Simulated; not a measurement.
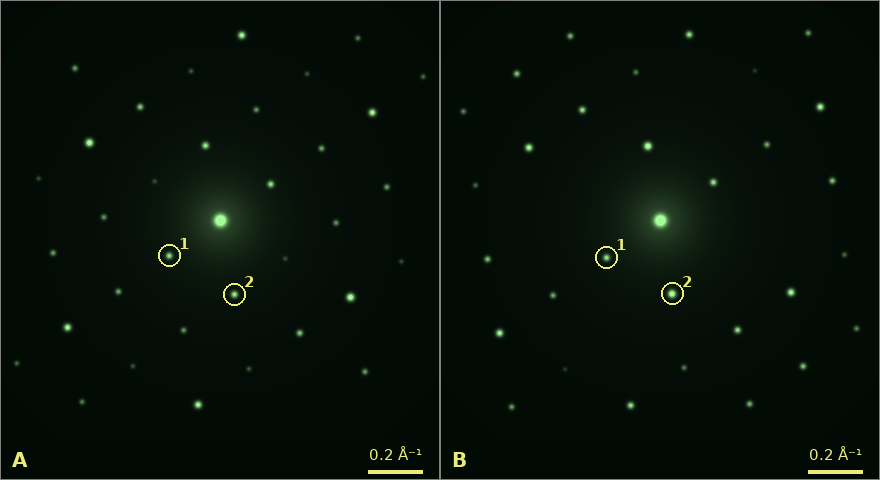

Kinematic electron diffraction patterns (200 kV, B = 0.5 Å², same scale) along [111] of the run's own cell, for the start and the end of one relaxation of Sc3I2 with DFT PBE, scalar-relativistic, plane waves, PAW. k mesh 12×12×6. The start is a generated model structure, and the relaxation ends in the nearest stationary point of its symmetry, not necessarily the ground state. Spot 1 is -1 1 0 and spot 2 is -1 0 1 in both.

Start structure:

```
CELL_PARAMETERS angstrom
4.69845 0.00000 0.00000
-2.34923 4.06898 0.00000
0.00000 0.00000 7.31003
ATOMIC_POSITIONS crystal
Sc 0.00000 0.00000 0.00000
Sc 0.33333 0.66667 0.64500
Sc 0.66667 0.33333 0.35500
I 0.33333 0.66667 0.24500
I 0.66667 0.33333 0.75500
```

Which pattern belongs to the start structure, and which to the relaxed one?

Answer. B is the start: its cell gives d(1) = 4.069 Å, d(2) = 3.555 Å and an angle of 64.1°. A is the relaxed structure, with d(1) = 4.282 Å (+5.2 %), d(2) = 3.509 Å (-1.3 %) and 65.8°.

Name reflections whose intensity changes strongly on relaxation.

Answer. 2 -1 -1 comes into sight; 1 0 -1 goes from 100 to 41 % of the strongest spot; 2 -3 1 goes from 21 to 9.7 % of the strongest spot.

What did the relaxation do to the structure and the energy?

Answer. The volume changed by -7.3 % to 25.92 Å³ an atom; with the mean shift removed, the atoms moved by up to 0.33 Å relative to the cell; the space group stayed P-3m1 (No. 164); the free energy fell by 57 meV an atom. Relaxed cell: a = 4.945 Å, b = 4.945 Å, c = 6.120 Å, α = 90.00°, β = 90.00°, γ = 120.00°.

The PBE cell relaxation behind this (5 atoms in its input) needed 9.1 min of wall time on one thread of Arm Neoverse V1, with a peak memory of 0.68 GiB. Launch command: `dft run input.yaml --threads 1 --pin off --max-ram 2560MiB --backend cpu --events-out ev --progress --plain --runs-dir out`. The host was shared, and the program was a development build.
